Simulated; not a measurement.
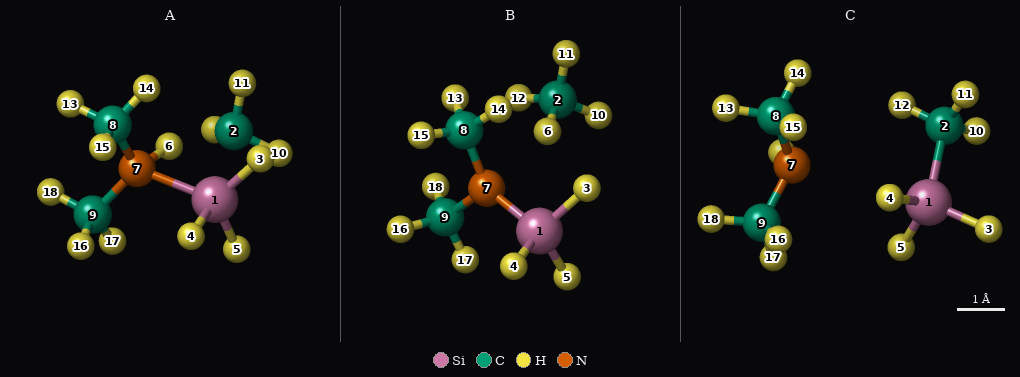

Three geometries of C3H13NSi: a saddle point and the two minima that it joins, in shuffled order. Style: ball-and-stick. Shown at a tilt. Sticks join atoms that are closer than about 1.2 times the sum of their covalent radii (a little more with hydrogen).

Stationary points at PBE0-D4/def2-TZVP, single-point energies with CCSD(T)/CBS, wB97X-V, wB97M-V (def2-TZVPP where no basis is named). The energies are electronic, without zero-point or thermal terms, and both ends are the minima reached downhill from the saddle, with any fragments still in contact. CCSD(T)/CBS stands for a frozen-core estimate: MP2 correlation extrapolated from def2-TZVPP and def2-QZVPP, CCSD(T) minus MP2 from the smaller set.

**Which frame is the transition state, what reaction does it lead through, and what barrier is to be expected?**

Frame A is the saddle point. Counted by bonded pieces, C holds CH₆Si + C₂H₇N and B holds CH₄ + C₂H₉NSi. From C over the saddle to B, bonds form: Si1–N7 (3.12 → 1.87 → 1.72 Å), C2–H6 (3.65 → 1.56 → 1.09 Å). Bonds break: Si1–C2 (1.87 → 2.40 → 4.60 Å), H6–N7 (1.01 → 1.18 → 2.62 Å). The saddle has one imaginary mode, 1133i cm⁻¹. With CCSD(T)/CBS the barrier is 48.4 kcal/mol from C and 58.6 kcal/mol from B, and B lies 10.1 kcal/mol below C.

```tsv
level	barrier from C (kcal/mol)	barrier from B (kcal/mol)	B less C (kcal/mol)
CCSD(T)/CBS	48.4	58.6	−10.1
wB97X-V	49.8	59.3	−9.5
wB97M-V	48.5	57.7	−9.2
```

Against CCSD(T)/CBS, wB97M-V comes closest on the barrier from C (+0.1 kcal/mol) and wB97X-V misses most (+1.3 kcal/mol).

Limits of the set-up: the start holds two separate molecules, 2.6 Å apart at their closest, whose relative position is a soft coordinate.

Wall time of the runs with 18 atoms in the input, where recorded: wB97X-V/def2-TZVPP (3 runs), 1.8 to 2.2 s each; wB97M-V/def2-TZVPP (3 runs), 1.9 to 2.2 s each; PBE0-D4/def2-TZVP vibrational analysis (3 runs), 61 s to 1.9 min each. They ran on one NVIDIA H100 GPU, with 4 threads of AMD EPYC 7R13. Launch command: `dft run in.yaml --threads 4 --pin off --events-out ev --progress --plain --max-ram 46080MiB --backend cuda --devices 0, --max-vram 37GiB`. This isn't a like-for-like benchmark. The hosts and some GPUs were shared, so the times are rough. The program was a development build.
